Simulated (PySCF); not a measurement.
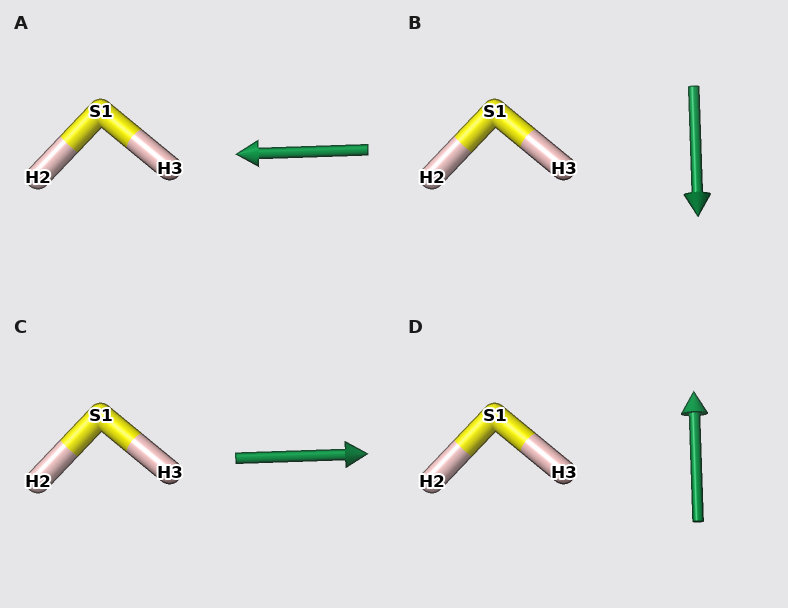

The same molecule four times, each with an arrow. Geometry: a distorted geometry made from a computed GFN2-xTB structure, not a minimum. Properties computed with ωB97X-D/def2-SVPD, gas phase (PySCF 2.14.0).

**Which arrow points along the dipole moment, from the negative to the positive end?**

B. The dipole moment is 1.11 D; it points from the side of S1 to the side of H2, H3 (the outermost atoms at the two ends).

Run time: the TDDFT wB97X-D/def2-SVPD run behind this (3 atoms in its input) took 0.6 s of wall time on one thread (processor not recorded).
